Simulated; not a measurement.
# Ionisation energy of three layers of 1T-SiO₂

Three layers of 1T-SiO₂ between vacuum on both sides (LDA, 30 × 30 k-points in the plane). The curve is the electrostatic potential energy of an electron, averaged over planes parallel to the surface; zero is the valence edge.

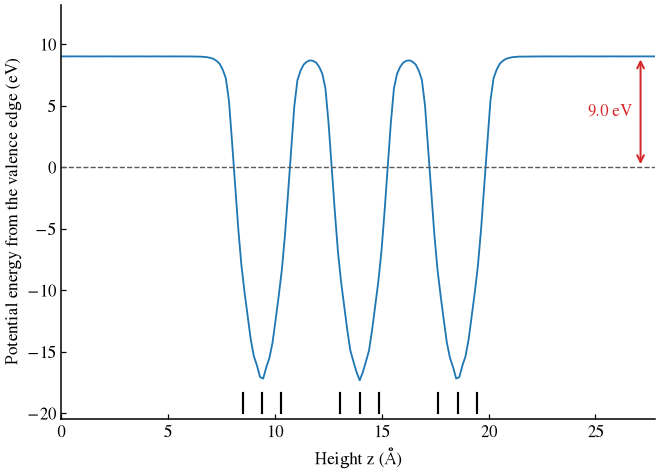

Away from the layers the potential is flat, and its height above the valence edge is the ionisation energy: 9.0 eV on both faces. The ticks at the foot mark the nine atomic layers, 10.9 Å from the first to the last. Near the atoms the curve depends on how their cores are smoothed; only its flat parts count here. LDA puts the valence edge too high as a rule, so measured ionisation energies tend to be larger. The sheet is a model: the run doesn't tell whether it can be made.

Unless a measurement is named, the values are calculated.

Cost of the run (SCF and DOS, LDA, SiO2, 9 atoms, k-mesh 30×30×1, cutoff 420 eV): 1.7 min of wall time on 2 threads of Arm Neoverse N1, shared host.
